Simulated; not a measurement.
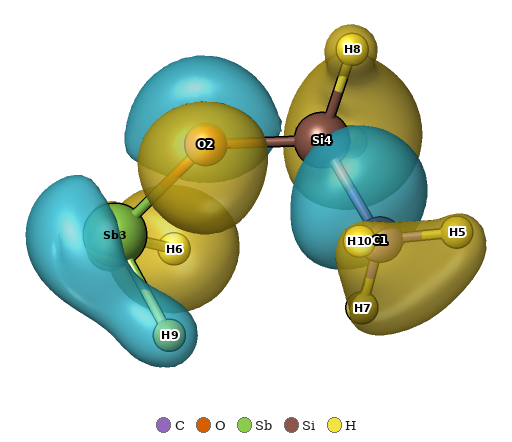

Figure 1: CH7OSbSi. The HOMO−1 at ±0.08 Å⁻³ᐟ² (yellow and cyan are the two phases), seen at a tilt.

Geometry: r2SCAN-D4/def2-SVP; core potentials replace the inner electrons of Sb.

Level of theory: isolated molecule in a Gaussian basis; Kohn-Sham density functional theory, functional PBE0.

| atom | x (Å) | y (Å) | z (Å) |
| --- | --- | --- | --- |
| C | 0.1880 | -1.8508 | -0.8630 |
| O | 0.3934 | 0.0281 | 1.3894 |
| Sb | -1.2206 | 1.2002 | 1.4863 |
| Si | 1.2006 | -0.5750 | 0.0616 |
| H | 0.7749 | -2.2750 | -1.6949 |
| H | -0.8210 | 2.1674 | 0.1055 |
| H | -0.7294 | -1.4157 | -1.2908 |
| H | 2.4589 | -1.2005 | 0.5675 |
| H | -2.2260 | 0.2260 | 0.4650 |
| H | -0.1048 | -2.6799 | -0.1988 |
| H | 1.5569 | 0.5418 | -0.8764 |

### Describe this orbital and give its energy.

Its weight (Hirshfeld) is mainly on O2 (about 35 %), C1 (about 15 %), Si4 (about 15 %), Sb3 (about 10 %), H11 (about 10 %) and H6 (about 5 %). Its energy is −8.19 eV.

The run behind this (11 atoms in its input) needed 9.9 s on 2 threads of Arm Neoverse V1. The command was `dft run input.yaml --threads 2 --pin off --max-ram 4350MiB --events-out events.jsonl --progress --plain --runs-dir runs`. The host was shared, and the program was a development build.
